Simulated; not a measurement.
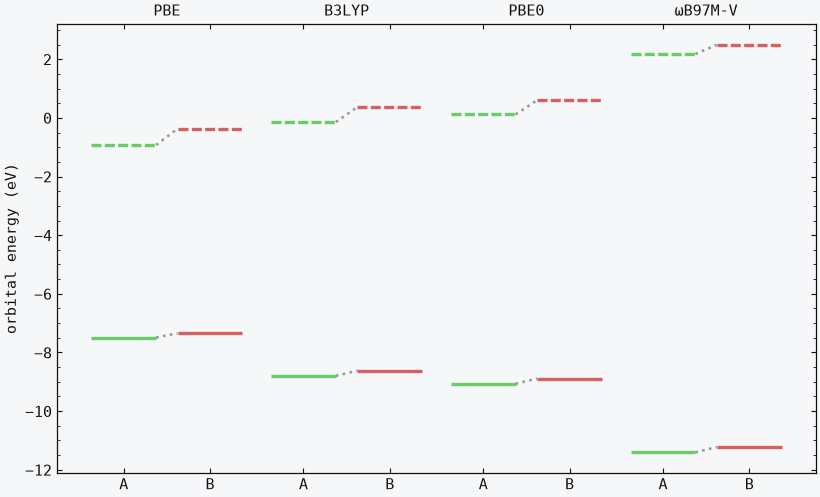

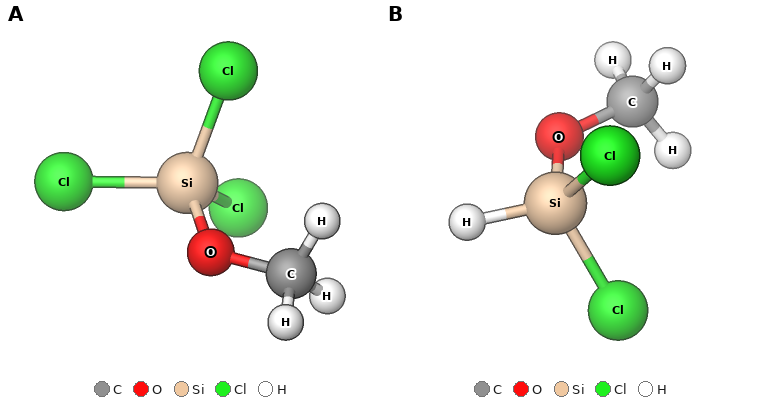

One change: A, CH₃Cl₃OSi (SMILES CO[Si](Cl)(Cl)Cl), becomes B, CH₄Cl₂OSi (SMILES CO[SiH](Cl)Cl). Cl on Si is replaced by H. HOMO (solid) and LUMO (dashed) computed in def2-TZVPP at PBE0-D4/def2-TZVP geometries, both minima by their frequencies, gas phase. Empty levels above zero depend strongly on the basis.

> What does the change do to HOMO and LUMO?

PBE: the HOMO rises by 0.15 eV, the LUMO rises by 0.56 eV, and the separation goes from 6.57 to 6.98 eV. B3LYP: the HOMO rises by 0.18 eV, the LUMO rises by 0.51 eV, and the separation goes from 8.65 to 8.99 eV. PBE0: the HOMO rises by 0.18 eV, the LUMO rises by 0.48 eV, and the separation goes from 9.19 to 9.49 eV. ωB97M-V: the HOMO rises by 0.18 eV, the LUMO rises by 0.31 eV, and the separation goes from 13.58 to 13.71 eV.

> Do the functionals agree on the effect?

They agree on the direction for both levels; the HOMO shift lies between 0.15 and 0.18 eV and the LUMO shift between 0.31 and 0.56 eV, while the separations themselves differ by up to 7.0 eV between functionals.

Note: one conformer of each flexible molecule.
